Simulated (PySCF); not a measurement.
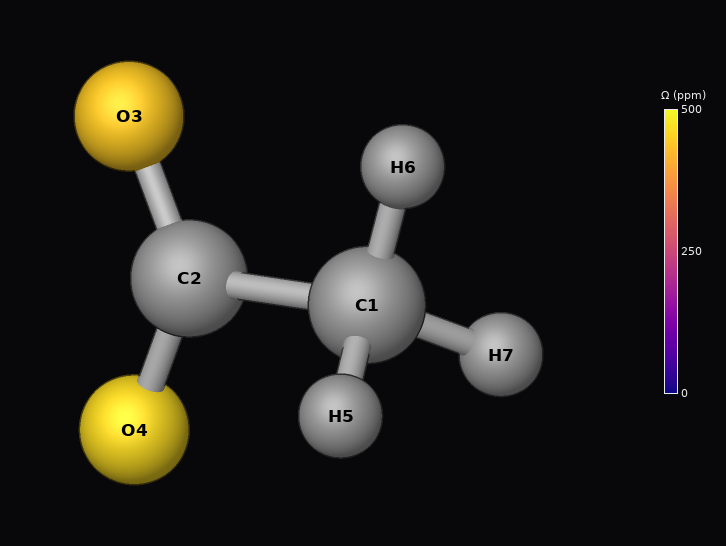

The O atoms are coloured by the span of their shielding tensor. Charge −1, singlet. Geometry: a frame of a GFN2-xTB molecular-dynamics simulation, not a minimum. Properties computed with GIAO PBE0/pcSseg-1 NMR shielding, non-relativistic, gas phase (PySCF 2.14.0). Principal shieldings σ11 ≤ σ22 ≤ σ33, span Ω = σ33 − σ11, skew κ = 3(σiso − σ22)/Ω.

Give the shielding tensors of the O atoms.

```json
{"atom": "O3", "σ11": "−245.4", "σ22": "−45.9", "σ33": "198.3", "σiso": "−31.0", "Ω": "443.7", "κ": "0.10"}
{"atom": "O4", "σ11": "−229.8", "σ22": "−0.1", "σ33": "234.9", "σiso": "1.6", "Ω": "464.7", "κ": "0.01"}
```

Shieldings and span in ppm.

Cost: the PBE0/pcSseg-1 NMR shielding run behind this (7 atoms in its input) took 2.2 s (wall time) on one thread of Arm Neoverse V2, with a peak memory of 0.39 GiB. The host was shared, so the time is rough.
